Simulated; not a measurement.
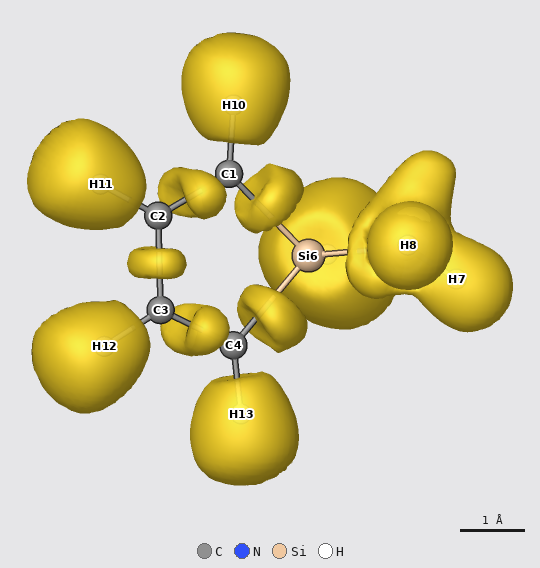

*C$_{4}$H$_{7}$NSi (SMILES N[SiH]1C=CC=C1). Isosurface of the electron localisation function at 0.8 (yellow), seen across its widest extent. Core shells and regions of very low density are left out.*

Geometry: B3LYP-D3(BJ)/def2-SVP.

Level of theory: isolated molecule in a Gaussian basis; Kohn-Sham density functional theory, functional PBE0.

```yaml
atoms:
  - { symbol: C, position_ang: [-0.3204, 1.3028, 1.0406] }
  - { symbol: C, position_ang: [0.8404, 0.6313, 0.8822] }
  - { symbol: C, position_ang: [0.7411, -0.8267, 0.5849] }
  - { symbol: C, position_ang: [-0.5027, -1.3450, 0.4978] }
  - { symbol: N, position_ang: [-2.9071, 0.5206, -0.3215] }
  - { symbol: Si, position_ang: [-1.7209, 0.0593, 0.8557] }
  - { symbol: H, position_ang: [-3.7980, 0.0339, -0.3500] }
  - { symbol: H, position_ang: [-2.6076, 0.7744, -1.2586] }
  - { symbol: H, position_ang: [-2.4765, -0.2083, 2.1145] }
  - { symbol: H, position_ang: [-0.3525, 2.3717, 1.2621] }
  - { symbol: H, position_ang: [1.8296, 1.0968, 0.9611] }
  - { symbol: H, position_ang: [1.6598, -1.4104, 0.4542] }
  - { symbol: H, position_ang: [-0.6749, -2.4042, 0.2917] }
```

### Identify the bonds, lone pairs and shells in this picture.

The ELF exceeds this value in three regions between bonded C–C atoms (shared pairs), two regions between bonded C–Si atoms (shared pairs), five regions around hydrogen nuclei and one joined region spread over several atoms (H, N), in which their bonds and any lone pairs are merged.

Values along some short contacts:
C–C (1.35 Å): the ELF peaks at about 0.95 between the atoms; localised, covalent bonding. Si–N (1.73 Å): the ELF peaks at about 0.90 between the atoms, as expected for a polar covalent bond.

Timing: the run behind this (13 atoms in its input) needed 3.6 s of wall time on 2 threads of Intel Xeon 6975P-C (Granite Rapids). The command was `dft run input.yaml --threads 2 --pin off --max-ram 5220MiB --events-out events.jsonl --progress --plain --runs-dir runs`. The host was shared, so the time is rough. The program was a development build.
